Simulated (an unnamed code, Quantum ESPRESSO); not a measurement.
# Band line-up of the GaP/ZnS(110) superlattice, 5 + 5 layers, a = 5.37 Å, part 3 of 7

Wanted: the band alignment of the GaP/ZnS(110) superlattice, 5 + 5 layers, a = 5.37 Å.

Quantum ESPRESSO 7.5; plane-wave DFT, LDA, GBRV ultrasoft pseudopotentials; cross-check by the unnamed code with PAW datasets.

So far. Step 3 (Self-consistent run of bulk GaP): The run needed 9 iterations to bring the estimated error under 1e-07 Ry. Step 6 (Planar and running averages of bulk GaP): In a crystal the running mean should be flat; that of average.x keeps a ripple of 0.26 eV. The line-up therefore uses an exact Fourier window on the same potential.

## 7. Ground state of bulk ZnS

System of this step: ZnS, zinc blende at a = 5.37 Å. It takes space group F-43m (No. 216, cubic). The conventional cell has a = 5.370 Å, b = 5.370 Å, c = 5.370 Å, α = 90.00°, β = 90.00°, γ = 90.00°. Nearest to Zn lie 4 S at 2.33 Å. Nearest to S lie 4 Zn at 2.33 Å. Farther neighbours and most contacts between anions are not listed.

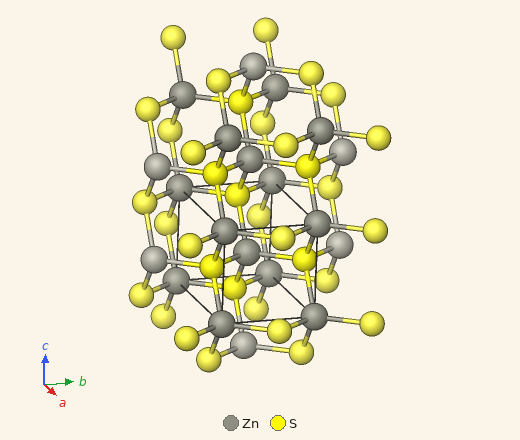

The cell of this step (zinc grey, sulfur yellow). 1×1×2 cells are drawn. Some periodic images of atoms are drawn too.

b.in

```
&control
  prefix = 'b'
  outdir = './out'
  pseudo_dir = './pseudo'
  calculation = 'scf'
  tprnfor = .true.
/
&system
  ibrav = 0
  nat = 4
  ntyp = 2
  ecutwfc = 40
  ecutrho = 200
  occupations = 'smearing'
  smearing = 'fd'
  degauss = 0.002
/
&electrons
  conv_thr = 1e-07
  mixing_beta = 0.5
  electron_maxstep = 120
/
ATOMIC_SPECIES
  Zn  65.3800  zn_lda_v1.uspp.F.UPF
  S   32.0600  s_lda_v1.4.uspp.F.UPF
CELL_PARAMETERS angstrom
  5.37000000000000 0.00000000000000 0.00000000000000
  0.00000000000000 3.79716341497176 0.00000000000000
  0.00000000000000 0.00000000000000 3.79716341497176
ATOMIC_POSITIONS crystal
  Zn  0.000000000000 0.000000000000 0.000000000000
  S   0.250000000000 0.500000000000 0.000000000000
  Zn  0.500000000000 0.500000000000 0.500000000000
  S   0.750000000000 0.000000000000 0.500000000000
K_POINTS automatic
  6 8 8 0 0 0
```

The run is started by

```sh
OMP_NUM_THREADS=1 mpirun -n 4 pw.x -nk 4 -in b.in > b.out
```

Log:

```text
[banner, memory and clock lines left out]
Program PWSCF v.7.5 starts

          URL

     Found identity + ( -0.5000 -0.5000 -0.5000) symmetry
     This is a supercell, fractional translations are disabled
     Message from routine setup:
     using ibrav=0 with symmetry is DISCOURAGED, use correct ibrav instead

     G-vector sticks info

     bravais-lattice index     =            0
     lattice parameter (alat)  =      10.1478  a.u.
     unit-cell volume          =     522.5038 (a.u.)^3
     number of atoms/cell      =            4
     number of atomic types    =            2
     number of electrons       =        52.00
     number of Kohn-Sham states=           31
     kinetic-energy cutoff     =      40.0000  Ry
     charge density cutoff     =     200.0000  Ry
     scf convergence threshold =      1.0E-07
     mixing beta               =       0.5000
     number of iterations used =            8  plain     mixing
     Exchange-correlation=  SLA  PZ   NOGX NOGC
                           (   1   1   0   0   0   0   0)

     celldm(1)=  10.147829  celldm(2)=   0.000000  celldm(3)=   0.000000
     celldm(4)=   0.000000  celldm(5)=   0.000000  celldm(6)=   0.000000

     crystal axes: (cart. coord. in units of alat)
               a(1) = (   1.000000   0.000000   0.000000 )
               a(2) = (   0.000000   0.707107   0.000000 )
               a(3) = (   0.000000   0.000000   0.707107 )

     reciprocal axes: (cart. coord. in units 2 pi/alat)
               b(1) = (  1.000000  0.000000  0.000000 )
               b(2) = (  0.000000  1.414214  0.000000 )
               b(3) = (  0.000000  0.000000  1.414214 )

     PseudoPot. # 1 for Zn read from file:
     ./pseudo/zn_lda_v1.uspp.F.UPF
     Pseudo is Ultrasoft, Zval = 20.0
     Generated by new atomic code, or converted to UPF format
     Using radial grid of  943 points,  6 beta functions with:
                l(1) =   0
                l(2) =   0
                l(3) =   1
                l(4) =   1
                l(5) =   2
                l(6) =   2
     Q(r) pseudized with  8 coefficients,  rinner =    1.100   1.100   1.100
                                                       1.100   1.100

     PseudoPot. # 2 for S  read from file:
     ./pseudo/s_lda_v1.4.uspp.F.UPF
     Pseudo is Ultrasoft + core correction, Zval =  6.0
     Generated by new atomic code, or converted to UPF format
     Using radial grid of  907 points,  6 beta functions with:
                l(1) =   0
                l(2) =   0
                l(3) =   1
                l(4) =   1
                l(5) =   2
                l(6) =   2
     Q(r) pseudized with  8 coefficients,  rinner =    1.300   1.300   1.300
                                                       1.300   1.300

     atomic species   valence    mass     pseudopotential
     Zn               20.00    65.38000     Zn( 1.00)
     S                 6.00    32.06000     S ( 1.00)

      8 Sym. Ops. (no inversion) found

   Cartesian axes

     site n.     atom                  positions (alat units)
         1        Zn     tau(   1) = (   0.0000000   0.0000000   0.0000000  )
         2        S      tau(   2) = (   0.2500000   0.3535534   0.0000000  )
         3        Zn     tau(   3) = (   0.5000000   0.3535534   0.3535534  )
         4        S      tau(   4) = (   0.7500000   0.0000000   0.3535534  )

     number of k points=    60  Fermi-Dirac smearing, width (Ry)=  0.0020
                       cart. coord. in units 2pi/alat
        k(    1) = (   0.0000000   0.0000000   0.0000000), wk =   0.0052083
        k(    2) = (   0.0000000   0.0000000   0.1767767), wk =   0.0208333
        k(    3) = (   0.0000000   0.0000000   0.3535534), wk =   0.0208333
        k(    4) = (   0.0000000   0.0000000   0.5303301), wk =   0.0208333
        k(    5) = (   0.0000000   0.0000000  -0.7071068), wk =   0.0104167
        k(    6) = (   0.0000000   0.1767767   0.1767767), wk =   0.0208333
        k(    7) = (   0.0000000   0.1767767   0.3535534), wk =   0.0416667
        k(    8) = (   0.0000000   0.1767767   0.5303301), wk =   0.0416667
        k(    9) = (   0.0000000   0.1767767  -0.7071068), wk =   0.0208333
        k(   10) = (   0.0000000   0.3535534   0.3535534), wk =   0.0208333
        k(   11) = (   0.0000000   0.3535534   0.5303301), wk =   0.0416667
        k(   12) = (   0.0000000   0.3535534  -0.7071068), wk =   0.0208333
        k(   13) = (   0.0000000   0.5303301   0.5303301), wk =   0.0208333
        k(   14) = (   0.0000000   0.5303301  -0.7071068), wk =   0.0208333
        k(   15) = (   0.0000000  -0.7071068  -0.7071068), wk =   0.0052083
        k(   16) = (   0.1666667   0.0000000   0.0000000), wk =   0.0104167
        k(   17) = (   0.1666667   0.0000000   0.1767767), wk =   0.0416667
        k(   18) = (   0.1666667   0.0000000   0.3535534), wk =   0.0416667
        k(   19) = (   0.1666667   0.0000000   0.5303301), wk =   0.0416667
        k(   20) = (   0.1666667   0.0000000  -0.7071068), wk =   0.0208333
        k(   21) = (   0.1666667   0.1767767   0.1767767), wk =   0.0416667
        k(   22) = (   0.1666667   0.1767767   0.3535534), wk =   0.0833333
        k(   23) = (   0.1666667   0.1767767   0.5303301), wk =   0.0833333
        k(   24) = (   0.1666667   0.1767767  -0.7071068), wk =   0.0416667
        k(   25) = (   0.1666667   0.3535534   0.3535534), wk =   0.0416667
        k(   26) = (   0.1666667   0.3535534   0.5303301), wk =   0.0833333
        k(   27) = (   0.1666667   0.3535534  -0.7071068), wk =   0.0416667
        k(   28) = (   0.1666667   0.5303301   0.5303301), wk =   0.0416667
        k(   29) = (   0.1666667   0.5303301  -0.7071068), wk =   0.0416667
        k(   30) = (   0.1666667  -0.7071068  -0.7071068), wk =   0.0104167
        k(   31) = (   0.3333333   0.0000000   0.0000000), wk =   0.0104167
        k(   32) = (   0.3333333   0.0000000   0.1767767), wk =   0.0416667
        k(   33) = (   0.3333333   0.0000000   0.3535534), wk =   0.0416667
        k(   34) = (   0.3333333   0.0000000   0.5303301), wk =   0.0416667
        k(   35) = (   0.3333333   0.0000000  -0.7071068), wk =   0.0208333
        k(   36) = (   0.3333333   0.1767767   0.1767767), wk =   0.0416667
        k(   37) = (   0.3333333   0.1767767   0.3535534), wk =   0.0833333
        k(   38) = (   0.3333333   0.1767767   0.5303301), wk =   0.0833333
        k(   39) = (   0.3333333   0.1767767  -0.7071068), wk =   0.0416667
        k(   40) = (   0.3333333   0.3535534   0.3535534), wk =   0.0416667
        k(   41) = (   0.3333333   0.3535534   0.5303301), wk =   0.0833333
[...]
5.2479   5.3607  11.0936  11.3898  12.4741  13.0705  13.7123

          k = 0.3333 0.3536-0.7071 (  2234 PWs)   bands (ev):

  -117.4488-117.4477 -72.0817 -72.0817 -72.0817 -72.0806 -72.0806 -72.0806
    -5.3766  -5.3766   0.2880   0.2882   0.4012   0.4015   0.5691   0.5691
     0.7317   0.7323   0.9131   0.9132   1.8809   1.8810   4.2405   4.2406
     5.1554   5.1555  11.0386  11.0386  12.7515  12.7516  14.5682

          k = 0.3333 0.5303 0.5303 (  2237 PWs)   bands (ev):

  -117.4488-117.4477 -72.0817 -72.0817 -72.0817 -72.0806 -72.0806 -72.0806
    -5.3645  -5.2474   0.2779   0.2850   0.4038   0.4558   0.5323   0.6125
     0.7168   0.7296   0.8413   1.0511   1.9343   2.3680   3.4226   4.0155
     4.7745   4.9372  10.8935  11.7080  12.0063  12.9684  13.8778

          k = 0.3333 0.5303-0.7071 (  2234 PWs)   bands (ev):

  -117.4488-117.4477 -72.0817 -72.0817 -72.0817 -72.0806 -72.0806 -72.0806
    -5.2507  -5.2506   0.2781   0.2783   0.4555   0.4556   0.5747   0.5752
     0.7240   0.7245   1.0060   1.0061   2.0186   2.0188   3.7483   3.7483
     4.5911   4.5912  11.1545  11.1545  12.4045  12.4046  14.7547

          k = 0.3333-0.7071-0.7071 (  2252 PWs)   bands (ev):

  -117.4488-117.4477 -72.0817 -72.0817 -72.0817 -72.0806 -72.0806 -72.0806
    -5.1960  -5.1960   0.2734   0.2737   0.4857   0.4857   0.5757   0.5765
     0.7188   0.7193   1.0724   1.0724   1.9750   1.9751   3.9763   3.9763
     4.0159   4.0159  11.3759  11.3759  11.9589  11.9590  15.5946

          k =-0.5000 0.0000 0.0000 (  2236 PWs)   bands (ev):

  -117.4488-117.4477 -72.0817 -72.0817 -72.0817 -72.0806 -72.0805 -72.0805
    -5.9275  -5.9275   0.1293   0.1298   0.3368   0.3368   0.3377   0.3377
     0.6520   0.6526   0.7346   0.7356   4.0703   4.0705   5.4408   5.4408
     5.4410   5.4410  10.9904  10.9905  11.1786  11.1788  15.1320

          k =-0.5000 0.0000 0.1768 (  2232 PWs)   bands (ev):

  -117.4488-117.4477 -72.0817 -72.0817 -72.0817 -72.0806 -72.0806 -72.0805
    -5.8747  -5.8746   0.1654   0.1659   0.3323   0.3331   0.3382   0.3390
     0.6651   0.6657   0.7330   0.7339   3.6660   3.6661   5.4326   5.4326
     5.4944   5.4945  11.0253  11.0255  11.7235  11.7236  14.2161

          k =-0.5000 0.0000 0.3536 (  2210 PWs)   bands (ev):

  -117.4488-117.4477 -72.0817 -72.0817 -72.0817 -72.0806 -72.0806 -72.0805
    -5.7410  -5.7410   0.2555   0.2560   0.3210   0.3218   0.3736   0.3743
     0.6961   0.6967   0.7296   0.7305   2.7425   2.7426   5.5435   5.5436
     5.6288   5.6290  10.6716  10.6718  12.8445  12.8447  14.1366

          k =-0.5000 0.0000 0.5303 (  2240 PWs)   bands (ev):

  -117.4488-117.4477 -72.0817 -72.0817 -72.0817 -72.0806 -72.0806 -72.0805
    -5.5975  -5.5975   0.2973   0.2977   0.3092   0.3098   0.5782   0.5785
     0.7273   0.7280   0.7302   0.7306   1.8070   1.8071   5.7344   5.7344
     5.7716   5.7717  10.1214  10.1215  13.2897  13.2898  13.7042

          k =-0.5000 0.0000-0.7071 (  2208 PWs)   bands (ev):

  -117.4488-117.4477 -72.0817 -72.0817 -72.0817 -72.0806 -72.0806 -72.0805
    -5.5347  -5.5347   0.3042   0.3043   0.3047   0.3048   0.7265   0.7266
     0.7272   0.7273   0.9055   0.9058   1.2278   1.2279   5.8336   5.8336
     5.8336   5.8337   9.8589   9.8590  13.4856  13.4856  13.4857

          k =-0.5000 0.1768 0.1768 (  2230 PWs)   bands (ev):

  -117.4488-117.4477 -72.0817 -72.0817 -72.0817 -72.0806 -72.0806 -72.0805
    -5.8226  -5.8226   0.2030   0.2035   0.3215   0.3219   0.3491   0.3496
     0.6706   0.6713   0.7349   0.7358   3.4797   3.4797   4.9407   4.9408
     5.7921   5.7921  11.3904  11.3905  11.9334  11.9335  13.7352

          k =-0.5000 0.1768 0.3536 (  2226 PWs)   bands (ev):

  -117.4488-117.4477 -72.0817 -72.0817 -72.0817 -72.0806 -72.0806 -72.0805
    -5.6910  -5.6910   0.2888   0.2893   0.3171   0.3176   0.3885   0.3891
     0.6843   0.6851   0.7424   0.7430   2.7640   2.7640   4.8069   4.8069
     5.8884   5.8884  11.1187  11.1188  12.9384  12.9384  13.7376

          k =-0.5000 0.1768 0.5303 (  2246 PWs)   bands (ev):

  -117.4488-117.4477 -72.0817 -72.0817 -72.0817 -72.0806 -72.0806 -72.0805
    -5.5499  -5.5499   0.3058   0.3061   0.3252   0.3254   0.5790   0.5793
     0.7039   0.7048   0.7688   0.7690   1.8845   1.8846   5.0437   5.0438
     5.8130   5.8130  10.6500  10.6500  13.0754  13.0755  13.8843

          k =-0.5000 0.1768-0.7071 (  2248 PWs)   bands (ev):

  -117.4488-117.4477 -72.0817 -72.0817 -72.0817 -72.0806 -72.0806 -72.0805
    -5.4883  -5.4883   0.3061   0.3066   0.3269   0.3273   0.6766   0.6771
     0.7234   0.7242   0.9378   0.9381   1.3517   1.3518   5.2629   5.2631
     5.6742   5.6743  10.4583  10.4584  13.0071  13.0072  13.8513

          k =-0.5000 0.3536 0.3536 (  2234 PWs)   bands (ev):

  -117.4488-117.4477 -72.0817 -72.0817 -72.0817 -72.0806 -72.0806 -72.0805
    -5.5650  -5.5650   0.3105   0.3108   0.3489   0.3490   0.4635   0.4636
     0.6785   0.6794   0.7598   0.7601   2.6362   2.6362   4.0941   4.0941
     5.7928   5.7928  11.4429  11.4430  13.2354  13.2355  13.8397

          k =-0.5000 0.3536 0.5303 (  2234 PWs)   bands (ev):

  -117.4488-117.4477 -72.0817 -72.0817 -72.0817 -72.0806 -72.0806 -72.0805
    -5.4303  -5.4303   0.3138   0.3142   0.3682   0.3685   0.5957   0.5959
     0.7009   0.7018   0.8227   0.8228   2.0646   2.0647   4.0869   4.0870
     5.4609   5.4610  11.4163  11.4164  12.8235  12.8235  14.2443

          k =-0.5000 0.3536-0.7071 (  2236 PWs)   bands (ev):

  -117.4488-117.4477 -72.0817 -72.0817 -72.0817 -72.0806 -72.0806 -72.0805
    -5.3717  -5.3717   0.3150   0.3153   0.3751   0.3754   0.6351   0.6353
     0.7079   0.7086   0.9807   0.9808   1.6571   1.6572   4.2754   4.2755
     5.2062   5.2063  11.4754  11.4755  12.4829  12.4829  14.4354

          k =-0.5000 0.5303 0.5303 (  2240 PWs)   bands (ev):

  -117.4488-117.4477 -72.0817 -72.0817 -72.0817 -72.0806 -72.0806 -72.0805
    -5.3032  -5.3032   0.3207   0.3208   0.4074   0.4077   0.6260   0.6260
     0.6894   0.6901   0.9448   0.9448   2.0868   2.0869   3.5963   3.5963
     4.9000   4.9000  11.7999  11.7999  12.9079  12.9079  13.8718

          k =-0.5000 0.5303-0.7071 (  2228 PWs)   bands (ev):

  -117.4488-117.4477 -72.0817 -72.0817 -72.0817 -72.0806 -72.0806 -72.0805
    -5.2480  -5.2480   0.3205   0.3205   0.4310   0.4312   0.6435   0.6437
     0.6693   0.6700   1.0578   1.0578   1.9319   1.9321   3.6677   3.6677
     4.5252   4.5252  12.0776  12.0776  12.5981  12.5982  14.1042

          k =-0.5000-0.7071-0.7071 (  2248 PWs)   bands (ev):

  -117.4488-117.4477 -72.0817 -72.0817 -72.0817 -72.0806 -72.0806 -72.0805
    -5.1944  -5.1944   0.3185   0.3188   0.4725   0.4725   0.6342   0.6351
     0.6549   0.6552   1.1225   1.1225   1.9655   1.9658   3.8405   3.8405
     3.8927   3.8928  12.2576  12.2577  12.7099  12.7100  14.4373

     the Fermi energy is     7.7704 ev

!    total energy              =    -970.89952007 Ry
     estimated scf accuracy    <       0.00000005 Ry
     smearing contrib. (-TS)   =      -0.00000000 Ry
     internal energy E=F+TS    =    -970.89952007 Ry

     The total energy is F=E-TS. E is the sum of the following terms:
     one-electron contribution =    -904.70589015 Ry
     hartree contribution      =     465.69108085 Ry
     xc contribution           =     -99.97667708 Ry
     ewald contribution        =    -431.90803369 Ry

     convergence has been achieved in   7 iterations

     Forces acting on atoms (cartesian axes, Ry/au):

     atom    1 type  1   force =     0.00000000    0.00000000    0.00000000
     atom    2 type  2   force =    -0.00000356    0.00000000    0.00000000
     atom    3 type  1   force =     0.00000000    0.00000000    0.00000000
     atom    4 type  2   force =     0.00000356    0.00000000    0.00000000

     Total force =     0.000005     Total SCF correction =     0.000116
     SCF correction compared to forces is large: reduce conv_thr to get better values

     XML data file, charge density, pseudopotentials, collected wavefunctions

```

Read from the output:

```
free energy  : -13209.7609 eV
Fermi energy : 7.770 eV
```

[end of part 3 of 7]

[Logs are printed without paths, hosts, clocks, repeated set-up lines and the standing remarks that a program may print on its own settings, such as how far it seeks lower states.]

[Hosts, paths, dates, database ids (printed as entryN), source tags and the programs' standing remarks are cut or masked in the printed files.]

[Maps of the electrostatic potential energy from the unnamed code leave out the sawtooth potential of an applied field or a dipole correction, so their vacuum need not be flat; planar profiles and work functions include it.]
